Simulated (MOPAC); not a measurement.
# SnH3S (SMILES [SH][SnH2]), step by step, part 2 of 2

MOPAC 23.2.5. The steps go on from the part before.

### Step 4. A calculation of the kind “saddle” at PM6-D3H4 (run 3)

job.mop

```
XYZ SADDLE DOUBLET BAR=0.05 UHF PM6-D3H4 THREADS=1 AUX(PRECISION=6)
H3SSn
[SH][SnH2]
S      0.918488    -0.804802     1.040439
Sn     0.097471     0.308311    -0.961439
H      0.068101    -1.854201     1.077688
H     -1.606174     0.247236    -0.958375
H      0.772906     1.871577    -0.942513

S      0.854507    -0.958207     0.918866
Sn     0.105955     0.377548    -0.958907
H     -0.167410    -1.007713     1.792530
H     -1.309785    -0.546747    -1.245120
H      1.690584    -0.150768     1.603578
```

Started as:

```console
mopac job.mop
```

job.out, cut to the lines that bear on the results:

```text
MOPAC v23.2.5
PM6-D3H4 CALCULATION RESULTS
[...]
           Empirical Formula: H3 S Sn  =     5 atoms
      MOLECULAR POINT GROUP   :   C1
[...]
 GRADIENT NORM       0.774692
[...]
 GRADIENT NORM       9.877906
[...]
 GRADIENT NORM      18.894060
[...]
     SCF FIELD WAS ACHIEVED
[...]
          FINAL HEAT OF FORMATION =         67.20931 KCAL/MOL =     281.20376 KJ/MOL
          COSMO AREA              =        107.93 SQUARE ANGSTROMS
          COSMO VOLUME            =         98.19 CUBIC ANGSTROMS
          GRADIENT NORM           =         11.56985          =       5.17419 PER ATOM
          IONIZATION POTENTIAL    =          8.025732 EV
          ALPHA SOMO LUMO (EV)    =         -8.026 -0.544
          BETA  SOMO LUMO (EV)    =         -8.260 -1.832
          NO. OF ALPHA ELECTRONS  =          7
          NO. OF BETA  ELECTRONS  =          6
          MOLECULAR WEIGHT        =        153.7737         POINT GROUP:  C1
[...]
                             CARTESIAN COORDINATES
   1    S        0.655689676    -1.220038227     1.458038284
   2   Sn        0.611484490    -0.247099037    -0.720011267
   3    H       -0.599940021    -1.539071577     1.793285842
   4    H       -1.045005423    -0.062172145    -1.100251173
   5    H        1.252760386     0.659814341     0.672503930
           Empirical Formula: H3 S Sn  =     5 atoms
      MOLECULAR POINT GROUP   :   C1
[...]
              NET ATOMIC CHARGES AND DIPOLE CONTRIBUTIONS
  ATOM NO.   TYPE          CHARGE      No. of ELECS.   s-Pop       p-Pop       d-Pop
    1          S          -0.552854        6.5529     1.93614     4.00094     0.61577
    2         Sn           0.228580        3.7714     1.62014     2.15128
    3          H           0.212483        0.7875     0.78752
    4          H          -0.018763        1.0188     1.01876
    5          H           0.130554        0.8694     0.86945
 DIPOLE           X         Y         Z       TOTAL
 POINT-CHG.    -0.802     1.817    -2.311     3.047
 HYBRID        -1.269    -0.942     0.976     1.857
 SUM           -2.071     0.875    -1.336     2.615
[...]
                    (S**2)  =    1.092520
[...]
 * JOB ENDED NORMALLY *
[...]
```

Run time: 0.95 s. Hardware: 1 thread of Arm Neoverse N1, shared host.

### Step 5. Base: a saddle-point search at PM6-D3H4 (run 4)

h3ssn.mop

```
GNORM=0.1 TS CYCLES=150 DOUBLET UHF PM6-D3H4 AUX(PRECISION=6) T=10M THREADS=1
H3SSn, PM6-D3H4

S      0.655690 1    -1.220038 1     1.458038 1
Sn     0.611484 1    -0.247099 1    -0.720011 1
H     -0.599940 1    -1.539072 1     1.793286 1
H     -1.045005 1    -0.062172 1    -1.100251 1
H      1.252760 1     0.659814 1     0.672504 1
```

Started as:

```console
mopac h3ssn.mop
```

h3ssn.out, cut to the lines that bear on the results:

```text
MOPAC v23.2.5
PM6-D3H4 CALCULATION RESULTS
[...]
 *  GNORM      - EXIT WHEN GRADIENT NORM DROPS BELOW 0.100
[...]
           Empirical Formula: H3 S Sn  =     5 atoms
      MOLECULAR POINT GROUP   :   C1
[...]
 CYCLE:     1 TIME:   0.047 TIME LEFT: 10.00M  GRAD.:    48.920 HEAT:  63.78023
[...]
 CYCLE:     9 TIME:   0.000 TIME LEFT: 10.00M  GRAD.:     0.039 HEAT:  66.65804
[...]
     SCF FIELD WAS ACHIEVED
[...]
          FINAL HEAT OF FORMATION =         66.65804 KCAL/MOL =     278.89725 KJ/MOL
          COSMO AREA              =        109.60 SQUARE ANGSTROMS
          COSMO VOLUME            =        100.17 CUBIC ANGSTROMS
          GRADIENT NORM           =          0.03862          =       0.01727 PER ATOM
          IONIZATION POTENTIAL    =          8.057318 EV
          ALPHA SOMO LUMO (EV)    =         -8.057 -0.622
          BETA  SOMO LUMO (EV)    =         -8.527 -1.806
          NO. OF ALPHA ELECTRONS  =          7
          NO. OF BETA  ELECTRONS  =          6
          MOLECULAR WEIGHT        =        153.7737         POINT GROUP:  C1
[...]
                             CARTESIAN COORDINATES
   1    S        0.663168311    -1.243257107     1.507267481
   2   Sn        0.630780299    -0.229224244    -0.787364143
   3    H       -0.620802147    -1.418397605     1.881158922
   4    H       -1.071833093    -0.094838358    -0.932792012
   5    H        1.048875230     0.508788161     0.870418745
           Empirical Formula: H3 S Sn  =     5 atoms
      MOLECULAR POINT GROUP   :   C1
[...]
              NET ATOMIC CHARGES AND DIPOLE CONTRIBUTIONS
  ATOM NO.   TYPE          CHARGE      No. of ELECS.   s-Pop       p-Pop       d-Pop
    1          S          -0.468493        6.4685     1.93661     4.40208     0.12980
    2         Sn           0.193145        3.8069     1.77290     2.03396
    3          H           0.197531        0.8025     0.80247
    4          H          -0.042460        1.0425     1.04246
    5          H           0.120278        0.8797     0.87972
 DIPOLE           X         Y         Z       TOTAL
 POINT-CHG.    -0.672     1.553    -1.644     2.359
 HYBRID        -1.543    -0.314     1.676     2.300
 SUM           -2.214     1.238     0.032     2.537
[...]
                    (S**2)  =    0.773519
[...]
 * JOB ENDED NORMALLY *
[...]
```

Wall time 0.14 s (1 thread of Arm Neoverse N1, shared host).

Step by step:

| step | energy from the first frame kept (eV) | largest force (eV/Å) |
| --- | --- | --- |
| 0 | 0.0000 | 1.5913 |
| 1 | 0.0430 | 0.9126 |
| 2 | 0.1247 | 0.2674 |
| 3 | 0.1251 | 0.1397 |
| 4 | 0.1250 | 0.0520 |
| 5 | 0.1252 | 0.1196 |
| 6 | 0.1248 | 0.0142 |
| 7 | 0.1248 | 0.0047 |
| 8 | 0.1248 | 0.0009 |

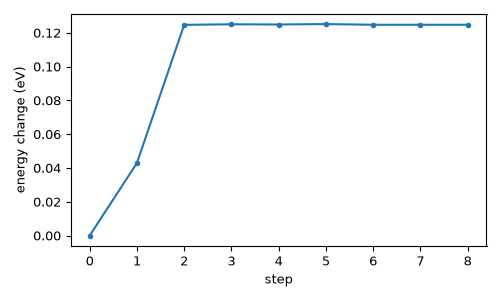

Energy along the run.

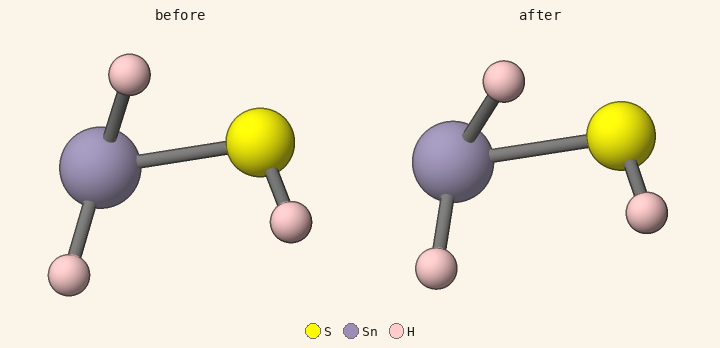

Before and after, at one scale.

After the run. Bond lengths: S1–Sn2 2.509 Å, S1–H3 1.349 Å, Sn2–H4 1.714 Å, Sn2–H5 1.862 Å. Angles: S1–Sn2–H4 97.0°, S1–Sn2–H5 48.9°, Sn2–S1–H3 107.1°, H4–Sn2–H5 105.5°.

### Step 6. Base: the harmonic vibrations at PM6-D3H4 (run 5)

run.mop

```
UHF FORCE DOUBLET PM6-D3H4 AUX(PRECISION=9) THREADS=1
H3SSn charge 0

S      0.663168 +1    -1.243257 +1     1.507267 +1
Sn     0.630780 +1    -0.229224 +1    -0.787364 +1
H     -0.620802 +1    -1.418398 +1     1.881159 +1
H     -1.071833 +1    -0.094838 +1    -0.932792 +1
H      1.048875 +1     0.508788 +1     0.870419 +1
```

Started as:

```console
mopac run.mop
```

run.out, cut to the lines that bear on the results:

```text
MOPAC v23.2.5
PM6-D3H4 CALCULATION RESULTS
[...]
           Empirical Formula: H3 S Sn  =     5 atoms
      MOLECULAR POINT GROUP   :   C1
[...]
 DIPOLE           X         Y         Z       TOTAL
 POINT-CHG.     2.140     0.639     0.760     2.359
 HYBRID        -1.640     1.561     0.401     2.300
 SUM            0.500     2.200     1.161     2.537
          GRADIENT NORM =   0.05244
[...]
         ENERGY IS NOT MEANINGFULL. ZERO POINT ENERGY PRINTED
[...]
 FREQUENCY          -756.81         S 1 -- H 5         -50.5% (-95.3%)     87.6%
[...]
 FREQUENCY           251.81         S 1 -- Sn2         +35.5% ( 98.6%)     97.3%
[...]
 FREQUENCY           620.50         Sn2 -- H 4         +34.2% ( 52.6%)      1.1%
[...]
 FREQUENCY          1538.12         Sn2 -- H 5         +50.2% ( 99.5%)     93.9%
[...]
 FREQUENCY          2350.19         Sn2 -- H 4        +100.0% (100.0%)    100.0%
[...]
 FREQUENCY          2694.10         S 1 -- H 3         +99.8% (100.0%)    100.0%
[...]
           FORCE CONSTANT IN CARTESIAN COORDINATES (Millidynes/A)
    ATOM   CHEMICAL       X               Y               Z
   NUMBER   SYMBOL  FORCE CONSTANT  FORCE CONSTANT  FORCE CONSTANT
      1       S        1.946319        3.982912        0.012004
      2      Sn        1.996269        3.429222        0.599949
      3       H        0.524531        3.816492        0.043261
      4       H        0.203110        3.194587        0.085476
      5       H        0.011352        0.197640        0.990778
[...]
 * JOB ENDED NORMALLY *
[...]
```

Wall time 0.2 s (1 thread of Arm Neoverse N1, shared host).

### Step 7. Base: a reaction path at PM6-D3H4 (path step 0.2 angstrom) (run 6)

job.mop

```
CYCLES=60 DOUBLET IRC=1* X-PRIORITY=0.2 UHF PM6-D3H4 THREADS=1 AUX(PRECISION=6)


S      0.663168 1    -1.243257 1     1.507267 1
Sn     0.630780 1    -0.229224 1    -0.787364 1
H     -0.620802 1    -1.418398 1     1.881159 1
H     -1.071833 1    -0.094838 1    -0.932792 1
H      1.048875 1     0.508788 1     0.870419 1
```

Started as:

```console
mopac job.mop
```

job.out, cut to the lines that bear on the results:

```text
MOPAC v23.2.5
PM6-D3H4 CALCULATION RESULTS
[...]
          CARTESIAN COORDINATES
    NO.       ATOM           X           Y           Z
     1         S          0.6632     -1.2433      1.5073
     2        Sn          0.6308     -0.2292     -0.7874
     3         H         -0.6208     -1.4184      1.8812
     4         H         -1.0718     -0.0948     -0.9328
     5         H          1.0489      0.5088      0.8704
           Empirical Formula: H3 S Sn  =     5 atoms
      MOLECULAR POINT GROUP   :   C1
[...]
 DIPOLE           X         Y         Z       TOTAL
 POINT-CHG.     2.139     0.639     0.760     2.358
 HYBRID        -1.639     1.563     0.406     2.301
 SUM            0.500     2.201     1.166     2.541
          GRADIENT NORM =   0.29624
[...]
     POINT   POTENTIAL  +  ENERGY LOST   =   TOTAL      ERROR    REF%   MOVEMENT
       1      66.65805      0.00000         66.65805   0.00000     1   %  0.0000
[...]
     POINT   POTENTIAL  +  ENERGY LOST   =   TOTAL      ERROR    REF%   MOVEMENT
       1      66.65879      0.00000         66.65879   0.00000     1   %  0.0000
[...]
 * JOB ENDED NORMALLY *
[...]
```

Wall time 7.5 s (1 thread of Arm Neoverse N1, shared host).

The path in brief:

| step | energy from the first frame kept (eV) |
| --- | --- |
| 0 | 0.0000 |
| 2 | 0.0060 |
| 4 | 0.0201 |
| 6 | 0.0676 |
| 8 | 0.1769 |
| 10 | 0.3558 |
| 12 | 0.6128 |
| 14 | 0.9386 |
| 16 | 1.1901 |
| 18 | 0.6641 |
| 20 | -0.1059 |
| 22 | -0.5864 |
| 24 | -0.8730 |
| 26 | -1.0030 |
| 28 | -1.0463 |
| 30 | -1.0691 |
| 32 | -1.0854 |
| 34 | -1.0962 |
| 36 | -1.1005 |

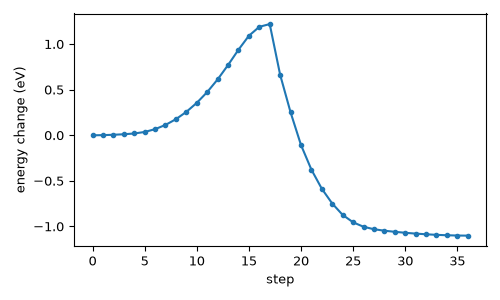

Energy along the run.

### Step 8. Outcome

What follows sums up all 2 parts.

```
                                   quantity                  value
             run 1, PM6-D3H4: dipole moment                 3.02 D
run 1, PM6-D3H4: HOMO energy (over α and β)               -7.61 eV
run 1, PM6-D3H4: LUMO energy (over α and β)               -1.57 eV
         run 1, PM6-D3H4: heat of formation          38.5 kcal/mol
                      run 1, PM6-D3H4: ⟨S²⟩                  0.756
                 base, run 2: dipole moment                 2.77 D
    base, run 2: HOMO energy (over α and β)               -7.61 eV
    base, run 2: LUMO energy (over α and β)               -0.80 eV
             base, run 2: heat of formation          13.1 kcal/mol
                          base, run 2: ⟨S²⟩                  0.752
             run 3, PM6-D3H4: dipole moment                 2.62 D
run 3, PM6-D3H4: HOMO energy (over α and β)               -8.03 eV
run 3, PM6-D3H4: LUMO energy (over α and β)               -1.83 eV
         run 3, PM6-D3H4: heat of formation          67.2 kcal/mol
                      run 3, PM6-D3H4: ⟨S²⟩                  1.093
                 base, run 4: dipole moment                 2.54 D
    base, run 4: HOMO energy (over α and β)               -8.06 eV
    base, run 4: LUMO energy (over α and β)               -1.81 eV
             base, run 4: heat of formation          66.7 kcal/mol
                          base, run 4: ⟨S²⟩                  0.774
             base, run 5: heat of formation          66.7 kcal/mol
    base, run 5: lowest harmonic wavenumber  757i cm⁻¹ (imaginary)
   base, run 5: highest harmonic wavenumber              2694 cm⁻¹
             base, run 6: heat of formation          66.7 kcal/mol
```

In words: The optimisation (run 1, PM6-D3H4) took 25 steps and changed the energy by -0.512 eV. The optimisation (base, run 2) took 53 steps and changed the energy by -2.005 eV. ⟨S²⟩ (run 3, PM6-D3H4) is 1.09 where a pure doublet has 0.75: the reference is spin-contaminated. 1 mode is imaginary (lowest 757i cm⁻¹): a first-order saddle point.
